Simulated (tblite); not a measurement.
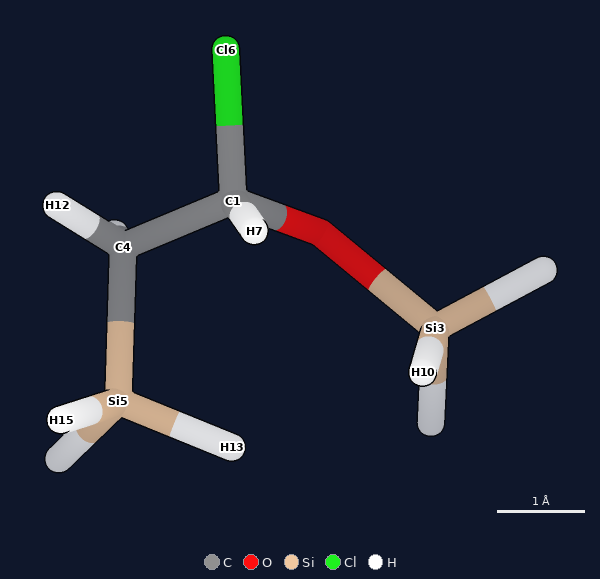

*The starting structure (stick view, seen on its broad side; atoms are numbered from 1 in the order of the input).*

Geometry relaxation, with input and output: C2H9ClOSi2

- system: C2H9ClOSi2
- method: GFN2-xTB geometry optimisation, gas phase (tblite 0.8.0)

## The program's output
```
step      E/eV     max force
  0    -570.80563    2.575
  1    -571.17444    1.459
  2    -571.34249    1.111
  3    -571.38053    0.650
  4    -571.43982    0.408
  5    -571.45474    0.331
  6    -571.47842    0.359
  7    -571.49353    0.302
  8    -571.50711    0.277
  9    -571.51671    0.260
 10    -571.52576    0.207
 11    -571.53278    0.178
 12    -571.53716    0.164
 13    -571.54015    0.131
 14    -571.54303    0.121
 15    -571.54572    0.105
 16    -571.54815    0.126
 17    -571.55062    0.147
 18    -571.55364    0.163
 19    -571.55715    0.168
 20    -571.56028    0.146
 21    -571.56266    0.159
 22    -571.56490    0.167
 23    -571.56753    0.147
 24    -571.57040    0.149
 25    -571.57293    0.128
 26    -571.57481    0.106
 27    -571.57634    0.106
 28    -571.57820    0.108
 29    -571.58056    0.136
 30    -571.58286    0.169
 31    -571.58462    0.146
 32    -571.58606    0.089
 33    -571.58764    0.119
 34    -571.59003    0.145
 35    -571.59459    0.273
 36    -571.60161    0.387
 37    -571.60981    0.399
 38    -571.61896    0.246
 39    -571.62212    0.338
 40    -571.62895    0.168
 41    -571.63260    0.185
 42    -571.63998    0.195
 43    -571.64692    0.208
 44    -571.65364    0.158
 45    -571.65814    0.145
 46    -571.66156    0.142
 47    -571.66413    0.132
 48    -571.66655    0.100
 49    -571.66850    0.102
 50    -571.67008    0.100
 51    -571.67232    0.102
 52    -571.67448    0.092
 53    -571.67583    0.065
 54    -571.67634    0.042
 55    -571.67665    0.042
 56    -571.67700    0.053
 57    -571.67739    0.063
 58    -571.67782    0.055
 59    -571.67822    0.045
 60    -571.67855    0.041
 61    -571.67881    0.049
 62    -571.67906    0.064
 63    -571.67939    0.056
 64    -571.67979    0.046
 65    -571.68014    0.047
 66    -571.68051    0.054
 67    -571.68100    0.057
 68    -571.68166    0.060
 69    -571.68241    0.074
 70    -571.68321    0.079
 71    -571.68422    0.106
 72    -571.68562    0.132
 73    -571.68725    0.130
 74    -571.68847    0.101
 75    -571.68931    0.079
 76    -571.69002    0.085
 77    -571.69070    0.102
 78    -571.69157    0.097
 79    -571.69257    0.071
 80    -571.69315    0.060
 81    -571.69348    0.050
 82    -571.69388    0.045
 83    -571.69418    0.051
 84    -571.69440    0.037
 85    -571.69457    0.038
 86    -571.69472    0.030
 87    -571.69485    0.025
 88    -571.69495    0.029
 89    -571.69505    0.033
 90    -571.69518    0.026
 91    -571.69532    0.026
 92    -571.69547    0.038
 93    -571.69566    0.058
 94    -571.69593    0.063
 95    -571.69632    0.048
 96    -571.69692    0.065
 97    -571.69773    0.071
 98    -571.69867    0.097
 99    -571.69960    0.096
100    -571.70041    0.063
101    -571.70080    0.096
102    -571.70142    0.088
103    -571.70187    0.082
104    -571.70309    0.077
105    -571.70366    0.079
106    -571.70468    0.078
107    -571.70518    0.054
108    -571.70562    0.047
109    -571.70602    0.073
110    -571.70650    0.102
111    -571.70721    0.083
112    -571.70839    0.074
113    -571.70909    0.094
114    -571.70980    0.111
115    -571.71025    0.073
116    -571.71053    0.064
117    -571.71078    0.036
118    -571.71100    0.030
119    -571.71126    0.042
120    -571.71152    0.044
121    -571.71176    0.038
122    -571.71201    0.033
123    -571.71225    0.030
124    -571.71243    0.028
125    -571.71259    0.031
126    -571.71276    0.036
127    -571.71295    0.042
128    -571.71312    0.037
129    -571.71332    0.035
130    -571.71354    0.032
131    -571.71367    0.031
132    -571.71391    0.036
133    -571.71410    0.032
134    -571.71429    0.037
135    -571.71449    0.044
136    -571.71474    0.044
137    -571.71499    0.037
138    -571.71516    0.031
139    -571.71524    0.027
140    -571.71526    0.036
141    -571.71533    0.027
142    -571.71539    0.015
143    -571.71546    0.016
144    -571.71551    0.020
145    -571.71554    0.017
146    -571.71556    0.014
147    -571.71558    0.010
148    -571.71560    0.008
149    -571.71561    0.007
```

## Trajectory as extended XYZ (Å, eV, eV/Å), 7 of the 26 frames kept, from step=0 to step=149
```
15
Properties=species:S:1:pos:R:3:forces:R:3 step=0 energy=-570.80563
C     1.4064    0.8528   -0.8215   -1.3800  -1.7980  -1.2230
O     0.3886   -0.0807   -1.1126    0.4600  -1.7840   1.1550
Si    0.2274   -1.6652   -0.3457    0.5110   2.2370  -0.8680
C     0.8399    2.0186   -0.1828   -0.7160   0.3670   0.2510
Si    0.4243    1.6212    1.5483   -0.1810   0.0170   1.5490
Cl    2.1855    1.3240   -2.3171    0.4290  -0.0550  -0.8400
H     2.1306    0.4145   -0.2029    1.4020  -0.8250   0.6790
H    -1.0496   -1.7428    0.2821   -0.7040   0.2530   0.2120
H     0.3600   -2.7037   -1.3045    0.1630  -0.4000  -0.7780
H     1.2463   -1.8140    0.6705    0.3680   0.0620   0.1570
H    -0.0398    2.2851   -0.6921   -1.1040   0.5990  -0.9230
H     1.5213    2.8010   -0.2048    1.1890   1.6070  -0.2320
H     0.2644    0.2230    1.7196   -0.1580  -0.9640   0.2330
H    -0.7848    2.2732    1.9113   -0.7870   0.4780   0.2500
H     1.4988    2.0511    2.3987    0.5090   0.2060   0.3780
15
Properties=species:S:1:pos:R:3:forces:R:3 step=24 energy=-571.57040
C     1.4102    0.7661   -0.7991   -0.0430  -0.0050   0.0100
O     0.4555   -0.1929   -0.9493    0.0490   0.0250   0.0220
Si    0.2817   -1.7156   -0.4029    0.0160   0.0310  -0.0740
C     0.8218    2.0050   -0.1621   -0.0300  -0.0450   0.0560
Si    0.3771    1.6969    1.6707   -0.0230   0.0110   0.1430
Cl    2.0594    1.1830   -2.4374   -0.0080  -0.0270  -0.0530
H     2.2906    0.3859   -0.2632   -0.0690   0.0570   0.0540
H    -1.0577   -1.6651    0.1661   -0.0320  -0.0660  -0.0040
H     0.4272   -2.6225   -1.5348   -0.0070  -0.0070  -0.0310
H     1.2994   -2.0073    0.6059    0.0420  -0.0110   0.0450
H    -0.0707    2.2672   -0.7309   -0.0140   0.0050  -0.0170
H     1.5151    2.8400   -0.2490    0.0670  -0.0340  -0.0280
H     0.1300    0.2767    1.9569    0.0400   0.1340  -0.0490
H    -0.8270    2.4694    1.9929    0.0560  -0.0100  -0.0360
H     1.5067    2.1714    2.4828   -0.0430  -0.0590  -0.0380
15
Properties=species:S:1:pos:R:3:forces:R:3 step=48 energy=-571.66655
C     1.2885    0.6993   -0.6218    0.0020  -0.0330   0.0170
O     0.3194   -0.2457   -0.4748    0.0220  -0.0240   0.0680
Si    0.3743   -1.8784   -0.5653    0.0540   0.0220   0.0590
C     0.8149    2.0455   -0.1241   -0.0060  -0.0590  -0.0300
Si    0.3777    1.9577    1.7391    0.0330   0.0120  -0.0940
Cl    1.7325    0.7931   -2.3809    0.0200   0.0760   0.0210
H     2.2273    0.3991   -0.1350   -0.0540  -0.0140  -0.0030
H    -0.9948   -2.1328   -0.1411    0.0700   0.0000  -0.0170
H     0.7054   -2.3703   -1.8999   -0.0410   0.0710  -0.0490
H     1.4113   -2.3841    0.3451   -0.0640   0.0400   0.0210
H    -0.0631    2.3310   -0.7052    0.0090  -0.0010   0.0170
H     1.5887    2.7925   -0.3072   -0.0390  -0.0540  -0.0190
H    -0.0911    0.6262    2.0928   -0.0460  -0.0650   0.0360
H    -0.6560    2.9528    2.0177   -0.0070   0.0330  -0.0290
H     1.5840    2.2721    2.5071    0.0470  -0.0050   0.0030
15
Properties=species:S:1:pos:R:3:forces:R:3 step=72 energy=-571.68562
C     1.2819    0.6728   -0.5539    0.0100  -0.0200  -0.0030
O     0.3330   -0.2818   -0.3621    0.0040  -0.0230  -0.0180
Si    0.4154   -1.8932   -0.6150    0.0590  -0.1130  -0.0310
C     0.7638    2.0190   -0.1226    0.0130  -0.0060   0.0040
Si    0.3836    2.0153    1.7499   -0.0080  -0.0020  -0.0480
Cl    1.7450    0.7123   -2.3085    0.0040   0.0510  -0.0200
H     2.2234    0.4087   -0.0517   -0.0430   0.0320   0.0200
H    -0.9294   -2.2325   -0.1944   -0.0710   0.0050   0.0230
H     0.7087   -2.2225   -2.0102   -0.0120   0.0360   0.0630
H     1.4562   -2.4592    0.2489    0.0200  -0.0010  -0.0210
H    -0.1446    2.2318   -0.6897    0.0390  -0.0130   0.0150
H     1.4959    2.7856   -0.3721    0.0040   0.0200   0.0000
H    -0.2614    0.7766    2.1689   -0.0390  -0.0110  -0.0170
H    -0.4967    3.1607    1.9764    0.0090   0.0260   0.0510
H     1.6443    2.1642    2.4827    0.0110   0.0200  -0.0180
15
Properties=species:S:1:pos:R:3:forces:R:3 step=102 energy=-571.70142
C     1.2796    0.6808   -0.5462   -0.0010   0.0000   0.0030
O     0.3571   -0.2997   -0.3519    0.0080  -0.0040   0.0070
Si    0.4643   -1.9135   -0.6022   -0.0070   0.0480   0.0740
C     0.7308    2.0235   -0.1380    0.0090   0.0110   0.0040
Si    0.3336    2.0095    1.7292   -0.0480   0.0280  -0.0380
Cl    1.7817    0.7213   -2.2875   -0.0220  -0.0010  -0.0510
H     2.2154    0.4504   -0.0201    0.0100   0.0020   0.0200
H    -0.8116   -2.2782   -0.0064    0.0180  -0.0010  -0.0390
H     0.6043   -2.2172   -2.0214   -0.0190  -0.0130  -0.0270
H     1.6206   -2.4458    0.1243    0.0110  -0.0060  -0.0030
H    -0.1610    2.2334   -0.7294   -0.0210  -0.0460   0.0330
H     1.4599    2.7984   -0.3744    0.0240  -0.0120   0.0220
H    -0.6061    0.9497    2.0810    0.0180  -0.0130  -0.0320
H    -0.2516    3.3119    2.0495    0.0170   0.0200  -0.0040
H     1.6021    1.8333    2.4401    0.0030  -0.0120   0.0320
15
Properties=species:S:1:pos:R:3:forces:R:3 step=126 energy=-571.71276
C     1.2951    0.7005   -0.5719    0.0180   0.0180  -0.0200
O     0.4170   -0.2927   -0.2642    0.0020   0.0130   0.0020
Si    0.5343   -1.9032   -0.5362   -0.0260   0.0210   0.0150
C     0.7683    2.0435   -0.1395   -0.0010   0.0020  -0.0030
Si    0.2523    1.9723    1.6968   -0.0120  -0.0110  -0.0040
Cl    1.6209    0.7108   -2.3581   -0.0170  -0.0070   0.0230
H     2.2815    0.4973   -0.1344    0.0090   0.0020   0.0140
H    -0.6326   -2.3110    0.2282    0.0040   0.0020  -0.0030
H     0.4546   -2.2064   -1.9623    0.0070   0.0080   0.0050
H     1.8034   -2.3971    0.0042    0.0050  -0.0110  -0.0060
H    -0.0987    2.2995   -0.7490   -0.0080  -0.0180  -0.0110
H     1.5279    2.8028   -0.3212    0.0070  -0.0050   0.0140
H    -0.9514    1.1634    1.8570    0.0040  -0.0030  -0.0030
H    -0.0057    3.3555    2.1046   -0.0010  -0.0040  -0.0020
H     1.3523    1.4228    2.4924    0.0090  -0.0050  -0.0210
15
Properties=species:S:1:pos:R:3:forces:R:3 step=149 energy=-571.71561
C     1.3197    0.7265   -0.5825    0.0010  -0.0030  -0.0010
O     0.4636   -0.2659   -0.2075   -0.0020   0.0010   0.0020
Si    0.5490   -1.8769   -0.4853    0.0040   0.0000  -0.0020
C     0.7834    2.0664   -0.1555    0.0000  -0.0030  -0.0010
Si    0.2150    1.9211    1.6611    0.0040   0.0030   0.0000
Cl    1.5733    0.6878   -2.3744   -0.0010   0.0010   0.0040
H     2.3227    0.5458   -0.1729    0.0030   0.0020  -0.0010
H    -0.5766   -2.2765    0.3421    0.0000   0.0050   0.0050
H     0.3875   -2.1740   -1.9053   -0.0020   0.0020  -0.0040
H     1.8420   -2.3881   -0.0223    0.0000  -0.0050   0.0000
H    -0.0668    2.3286   -0.7853   -0.0010   0.0030   0.0000
H     1.5463    2.8300   -0.2973   -0.0010  -0.0030  -0.0010
H    -1.0501    1.2005    1.7462   -0.0010  -0.0070  -0.0030
H     0.0511    3.2909    2.1546   -0.0020   0.0030   0.0010
H     1.2589    1.2418    2.4307   -0.0020   0.0010   0.0010
```

This output came from the following input.

## Input file
```
{"job": {"kind": "relax", "xc": "GFN2-xTB", "basis": "xTB"}, "charge": 0, "multiplicity": 1}
C      1.406360     0.852847    -0.821472
O      0.388563    -0.080738    -1.112587
Si     0.227358    -1.665233    -0.345739
C      0.839870     2.018586    -0.182844
Si     0.424326     1.621215     1.548307
Cl     2.185463     1.323972    -2.317057
H      2.130582     0.414495    -0.202856
H     -1.049614    -1.742821     0.282134
H      0.359979    -2.703730    -1.304509
H      1.246335    -1.813967     0.670476
H     -0.039795     2.285068    -0.692078
H      1.521316     2.800966    -0.204796
H      0.264351     0.222956     1.719602
H     -0.784795     2.273227     1.911293
H      1.498784     2.051126     2.398699
```

The first line tells a small driver script what to run in tblite; the rest is the geometry in Å.

Command:
```bash
OMP_NUM_THREADS=1 python <driver script> task.json out
```

## Results in brief

```tsv
quantity	value
outcome	converged
total energy	−571.7156 eV
hardware	1 CPU thread, shared host
wall time	4 s
peak memory	0.17 GiB
```

Hardware used: one thread of Arm Neoverse V1. The machine was shared with other jobs.
